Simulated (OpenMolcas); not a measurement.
**Run report: AlHCl2 (charge +1), single-point calculation**

The run: single-point calculation of AlHCl2, charge +1, multiplicity 2. Method and program: CASSCF/STO-3G (OpenMolcas 26.06).

The geometry is that of the parent species in another charge or spin state. The geometry comes from this level: GFN2-xTB.

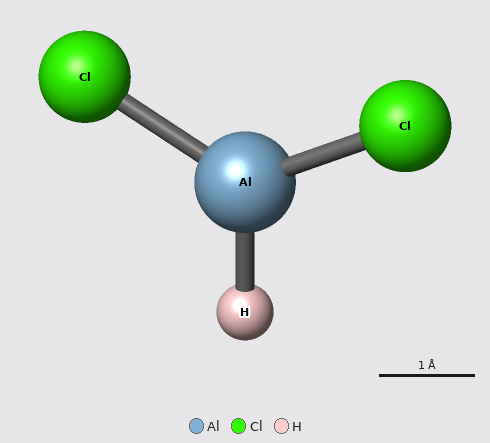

Fig. 1: The input geometry (ball-and-stick view, seen at a tilt). Sticks mark near contacts. Bond lengths as drawn: Al–Cl 2.02 Å and Al–H 1.52 Å.

### Input file
```
* AlCl2H CASSCF

&GATEWAY
  BASLIB = $CurrDir
  COORD = struct.xyz
  BASIS = STO-3G
  GROUP = NoSym

&SEWARD

&RASSCF
  FILEORB = $CurrDir/step1.RasOrb
  SPIN = 2
  NACTEL = 3 0 0
  INACTIVE = 22
  RAS2 = 3
  ORBLISTING = Nothing
```

### File struct.xyz
```
4

Al    -0.047750    -0.080660    -0.000420
Cl     1.971850    -0.182600     0.014280
Cl    -1.095680     1.649890    -0.015830
H     -0.828410    -1.386630     0.001980
```

Run on 1 thread of Intel Xeon @ 2.50GHz (Skylake/Cascade Lake), 32 GiB of memory available, shared host.

Command:
```bash
export MOLCAS_MEM=1860
pymolcas step2.inp > step2.log
```

### Log
```
--- Start Module: gateway ---

                                              &GATEWAY

                       available to each process: 1.9 GB of memory, 1 thread

 Basis Set     1 Label: AL.STO-3G
 Basis set is read from library:.
 basistype.tbl is not found

 Basis Set     2 Label: CL.STO-3G
 Basis set is read from library:.
 basistype.tbl is not found

 Basis Set     3 Label: H.STO-3G
 Basis set is read from library:.
 basistype.tbl is not found

++    Symmetry information:
      ---------------------

                    Character Table for C1

                             E
                    a        1  x, y, xy, Rz, z, xz, Ry, yz, Rx, I
--

++    Basis set information:
      ----------------------

      Basis set label: AL.STO-3G.........

      Electronic valence basis set:
      ------------------
      Associated Effective Charge  13.000000 au
      Associated Actual Charge     13.000000 au
      Nuclear Model: Point charge

      Shell  nPrim  nBasis  Cartesian Spherical Contaminant
         s       9       3        X
         p       6       2        X

      Basis set label: CL.STO-3G.........

      Electronic valence basis set:
      ------------------
      Associated Effective Charge  17.000000 au
      Associated Actual Charge     17.000000 au
      Nuclear Model: Point charge

      Shell  nPrim  nBasis  Cartesian Spherical Contaminant
         s       9       3        X
         p       6       2        X

      Basis set label: H.STO-3G.........

      Electronic valence basis set:
      ------------------
      Associated Effective Charge   1.000000 au
      Associated Actual Charge      1.000000 au
      Nuclear Model: Point charge

      Shell  nPrim  nBasis  Cartesian Spherical Contaminant
         s       3       1        X
--

++    Molecular structure info:
      -------------------------

                    ************************************************
                    **** Cartesian Coordinates / bohr, angstrom ****
                    ************************************************

     Center  Label                x              y              z                     x              y              z
        1      AL1             -0.090234      -0.152425      -0.000794             -0.047750      -0.080660      -0.000420
        2      CL2              3.726256      -0.345064       0.026985              1.971850      -0.182600       0.014280
        3      CL3             -2.070535       3.117840      -0.029914             -1.095680       1.649890      -0.015830
        4      H4              -1.565468      -2.620351       0.003742             -0.828410      -1.386630       0.001980

                    ***************************************
                    *    InterNuclear Distances / bohr    *
                    ***************************************

               1 AL1           2 CL2           3 CL3           4 H4
    1 AL1      0.000000
    2 CL2      3.821451        0.000000
    3 CL3      3.823228        6.752610        0.000000
    4 H4       2.875238        5.760193        5.760474        0.000000

                    *******************************************
                    *    InterNuclear Distances / angstrom    *
                    *******************************************

               1 AL1           2 CL2           3 CL3           4 H4
    1 AL1      0.000000
    2 CL2      2.022225        0.000000
    3 CL3      2.023165        3.573327        0.000000
    4 H4       1.521510        3.048163        3.048312        0.000000
--

            Nuclear Potential Energy            168.85806437 au

--- Stop Module: gateway /rc=_RC_ALL_IS_WELL_ ---

--- Start Module: seward ---

                                              &SEWARD

                       available to each process: 1.9 GB of memory, 1 thread

               SEWARD will generate:
                  Multipole Moment integrals up to order  2
                  Kinetic Energy integrals
                  Nuclear Attraction integrals (point charge)
                  One-Electron Hamiltonian integrals
                  Velocity integrals
                  Orbital angular momentum around (  0.5503   0.9212  -0.0012 )
                  Velocity quadrupole around (  0.5503   0.9212  -0.0012 )
                  Two-Electron Repulsion integrals

                   Integrals are discarded if absolute value <: 1.00E-14
                   Integral cutoff threshold is set to       <: 1.00E-16

            Nuclear Potential Energy            168.85806437 au

      Basis set specifications :
      Symmetry species         a
      Basis functions           28

--- Stop Module: seward /rc=_RC_ALL_IS_WELL_ ---
--- Module seward spent 1 second ---

--- Start Module: rasscf ---

                                              &RASSCF

                       available to each process: 1.9 GB of memory, 1 thread

      Header of the ONEINT file:
      --------------------------

      OrdInt status: non-squared

      Cartesian coordinates in angstrom:
      -----------------------------------------------------
      No.  Label        X            Y            Z
      -----------------------------------------------------
       1   AL1       -0.04775000  -0.08066000  -0.00042000
       2   CL2        1.97185000  -0.18260000   0.01428000
       3   CL3       -1.09568000   1.64989000  -0.01583000
       4   H4        -0.82841000  -1.38663000   0.00198000
      -----------------------------------------------------
      Nuclear repulsion energy =  168.85806437

++    Wave function specifications:
      -----------------------------

      Number of closed shell electrons          44
      Number of electrons in active shells       3
      Max number of holes in RAS1 space          0
      Max nr of electrons in RAS3 space          0
      Number of inactive orbitals               22
      Number of active orbitals                  3
      Number of secondary orbitals               3
      Spin quantum number                      0.5
      State symmetry                             1
--

++    Orbital specifications:
      -----------------------

      Symmetry species                           1
                                                 a
      Frozen orbitals                            0
      Inactive orbitals                         22
      Active orbitals                            3
      RAS1 orbitals                              0
      RAS2 orbitals                              3
      RAS3 orbitals                              0
      Secondary orbitals                         3
      Deleted orbitals                           0
      Number of basis functions                 28
--

++    CI expansion specifications:
      ----------------------------

      Number of CSFs                             8
      Number of determinants                     9
      Number of root(s) required                 1
      Root chosen for geometry opt.              1
      CI root used                               1

      highest root included in the CI            1
      max. size of the explicit Hamiltonian      8
--

++    Optimization specifications:
      ----------------------------

      RASSCF algorithm: Conventional
      Maximum number of macro iterations       200
      Maximum number of SX iterations          100
      Threshold for RASSCF energy            1.000E-08
      Threshold for max MO rotation          1.000E-01
      Threshold for max BLB element          1.000E-04
      Level shift parameter                  5.000E-01
      Make Quasi-Newton update
--

      The MO-coefficients are taken from the file:
      step1.RasOrb
      Title: RASSCF canonical orbitals for CASPT2

      Total molecular charge    1.00

      ************************************************************************************************************************
      *                                            Wave function control section                                             *
      ************************************************************************************************************************

                                         RASSCF iterations: Energy and convergence statistics
                                         ----------------------------------------------------

          iter iter root      energy       change     param      element    value   shift minimum  type update hh:mm:ss
 Nr of preliminary CI iterations:   1
      Total energies have been shifted. Add                -1000.00 au
        1   1   11    1  -148.57177747    0.00E+00   1.18E-01*  23  26 1  3.71E-05   0.49   0.00    SX    NO    0:00:00
        2   1    8    1  -148.57180244   -2.50E-05*  3.38E-01*  23  26 1  1.40E-04*  0.49   0.00    SX    NO    0:00:00
        3   1    6    1  -148.57224018   -4.38E-04*  3.62E-01*  23  26 1  1.29E-03*  0.49   0.00    SX    NO    0:00:00
        4   1    6    1  -148.57315864   -9.18E-04* -1.29E-01*  23  26 1  2.41E-03*  0.49   0.00    SX    NO    0:00:00
        5   1    6    1  -148.57342134   -2.63E-04* -1.65E-01*  23  26 1  1.64E-03*  0.49   2.29    QN   YES    0:00:00
        6   1    6    1  -148.57368896   -2.68E-04* -1.58E-01*  23  28 1 -7.14E-04*  0.49   1.48    QN   YES    0:00:00
        7   1    7    1  -148.57390914   -2.20E-04*  1.23E-01*  23  26 1 -2.40E-03*  0.49   1.19    QN   YES    0:00:00
        8   1    7    1  -148.57417458   -2.65E-04*  2.10E-01*  23  26 1 -4.02E-03*  0.49   1.78    QN   YES    0:00:00
        9   1    7    1  -148.57467351   -4.99E-04*  1.24E-01*  23  26 1 -5.73E-03*  0.48   1.19    QN   YES    0:00:00
       10   1   10    1  -148.57568450   -1.01E-03*  1.14E-01*  23  26 1 -5.95E-03*  0.48   2.50    LS   YES    0:00:00
       11   1    7    1  -148.57668528   -1.00E-03*  2.86E-01*  23  26 1 -5.38E-03*  0.48   2.50    QN   YES    0:00:00
       12   1    9    1  -148.57841701   -1.73E-03* -1.65E-01*  20  25 1  5.37E-03*  0.47   1.01    QN   YES    0:00:00
       13   1    9    1  -148.58134767   -2.93E-03* -8.64E-02   21  25 1  5.60E-03*  0.47   2.03    SX   YES    0:00:00
       14   1    9    1  -148.58523795   -3.89E-03*  2.02E-01*  25  27 1  5.22E-03*  0.48   2.50    QN   YES    0:00:00
       15   1    7    1  -148.59000698   -4.77E-03*  5.40E-02   23  27 1  5.72E-03*  0.49   0.89    QN   YES    0:00:00
       16   1    8    1  -148.59024880   -2.42E-04*  2.23E-02   23  27 1  3.76E-03*  0.49   0.84    QN   YES    0:00:00
       17   1    7    1  -148.59020190    4.69E-05*  2.27E-02   25  27 1  2.48E-03*  0.49   0.12    SX   YES    0:00:00
       18   1    7    1  -148.59038932   -1.87E-04*  3.11E-02   23  27 1  2.02E-03*  0.49   2.50    LS   YES    0:00:00
       19   1    7    1  -148.59053140   -1.42E-04*  1.63E-02   23  27 1  2.92E-03*  0.48   1.55    LS   YES    0:00:00
       20   1    7    1  -148.59055208   -2.07E-05* -9.90E-03   23  27 1  3.38E-03*  0.48   1.06    QN   YES    0:00:00
       21   1    7    1  -148.59057682   -2.47E-05* -5.55E-03   23  27 1  1.74E-03*  0.48   1.74    QN   YES    0:00:00
       22   1    7    1  -148.59059296   -1.61E-05*  3.56E-03   18  24 1 -1.04E-03*  0.48   1.37    QN   YES    0:00:00
       23   1    7    1  -148.59060044   -7.48E-06*  8.20E-03   23  27 1 -1.17E-03*  0.48   2.34    QN   YES    0:00:00
       24   1    7    1  -148.59061237   -1.19E-05*  7.17E-03   23  27 1 -1.40E-03*  0.48   1.61    QN   YES    0:00:00
       25   1    7    1  -148.59061988   -7.51E-06*  4.51E-03   23  27 1 -8.02E-04*  0.48   1.64    QN   YES    0:00:00
       26   1    6    1  -148.59062355   -3.67E-06*  1.03E-03   23  26 1 -4.51E-04*  0.48   1.35    QN   YES    0:00:00
       27   1    6    1  -148.59062440   -8.49E-07*  4.96E-04   23  27 1  1.89E-04*  0.48   1.31    QN   YES    0:00:00
       28   1    6    1  -148.59062461   -2.08E-07*  2.08E-04   23  27 1  1.49E-04*  0.48   1.29    QN   YES    0:00:00
       29   1    6    1  -148.59062467   -6.31E-08*  1.29E-04   23  27 1  5.81E-05   0.48   1.39    QN   YES    0:00:00
       30   1    5    1  -148.59062470   -2.43E-08* -7.88E-05   23  26 1  2.71E-05   0.48   1.32    QN   YES    0:00:00
       31   1    5    1  -148.59062470   -8.55E-09   1.05E-04   22  28 1 -2.08E-05   0.48   1.56    QN   YES    0:00:00
      Convergence after 31 iterations
       32   1    5    1  -148.59062471   -5.81E-09   1.05E-04   21  25 1 -2.26E-05   0.48   1.56    QN   YES    0:00:00

      ************************************************************************************************************************
                                                      Wave function printout:
                       occupation of active orbitals, and spin coupling of open shells (u,d: Spin up or down)
      ************************************************************************************************************************

      Note: transformation to natural orbitals
      has been made, which may change the order of the CSFs.

      printout of CI-coefficients larger than  0.05 for root  1
      energy=   -1148.590625
      conf/sym  111     Coeff  Weight
             1  2u0   0.99090 0.98188
             8  0u2   0.11500 0.01322

      Natural orbitals and occupation numbers for root  1
      sym 1:   1.966571   1.001077   0.032352

      ************************************************************************************************************************
      *                                                    Final results                                                     *
      ************************************************************************************************************************

++    Final optimization conditions:
      ------------------------------

      Average CI energy                           -1148.59062471
      RASSCF energy for state  1                  -1148.59062471
      Super-CI energy                                -0.00000001
      RASSCF energy change                           -0.00000001
      Max change in MO coefficients               8.202E-05
      Max non-diagonal density matrix element     1.050E-04
      Maximum BLB matrix element                 -2.264E-05
      (orbital pair  21,  25 in symmetry   1)
      Norm of electronic gradient            5.088E-05
--

      Final state energy(ies):
      ------------------------

::    RASSCF root number  1 Total energy:  -1148.59062471
      Von Neumann Entropy (Root   1) =  0.61992

      Mulliken population analysis for root number:  1
      -----------------------------------------------

++    Molecular charges:
      ------------------

      Mulliken charges per centre
      ---------------------------

                AL1     CL2     CL3     H4
      Total   11.8213 17.3174 16.7817  1.0796

      N-E      1.1787 -0.3174  0.2183 -0.0796

      Total electronic charge=   47.000000

      Total            charge=    1.000000
--

      Expectation values of various properties for root number:  1
      -----------------------------------------------------------

++    Molecular properties:
      ---------------------

      Charge (e):
                      =    1.0000
      Dipole Moment (debye):
      Origin of the operator (angstrom)=    0.2912    0.4875   -0.0006
                   X= -5.4363E+00               Y=  8.3017E-01               Z= -4.4420E-02           Total=  5.4995E+00
      Center of Charge (angstrom)
                     X=   -0.84061183               Y=    0.66029722               Z=   -0.00989692
      Quadrupole Moment (debye*angstrom):
      Origin of the operator (angstrom)=    0.2912    0.4875   -0.0006
                  XX= -3.2275E+01              XY=  3.8052E-01              XZ= -1.8144E-02              YY= -2.9700E+01
                  YZ=  6.3006E-03              ZZ= -2.9593E+01
      In traceless form (debye*angstrom)
                  XX= -2.6287E+00              XY=  5.7078E-01              XZ= -2.7216E-02              YY=  1.2336E+00
                  YZ=  9.4510E-03              ZZ=  1.3951E+00
--

      Mulliken spin population analysis for root number:  1
      ---------------------------------------------------

++    Molecular charges:
      ------------------

      Mulliken spin population per centre
      ---------------------------

                AL1     CL2     CL3     H4
      Total   -0.0312  0.0219  0.9234  0.0858

      Total electronic spin=    1.000000
--

      Average orbitals are written to the RASORB file
      Natural orbitals for root   1 are written to the RASORB.1 file
      Spin density orbitals for root   1 are written to the SPDORB.1 file

--- Stop Module: rasscf /rc=_RC_ALL_IS_WELL_ ---
--- Module rasscf spent 1 second ---

.##################.
.# Happy landing! #.
.##################.

    Timing: Wall=3.23 User=2.21 System=0.50
```

### Summary

- outcome: converged
- total energy: −1148.590625 hartree
- CASSCF energy: −1148.590625 hartree
- basis functions: 28
- wall time: 3.6 s
- peak memory: 0.37 GiB

### Notes

Further notes kept with the run: an active orbital turned away from the chosen space.
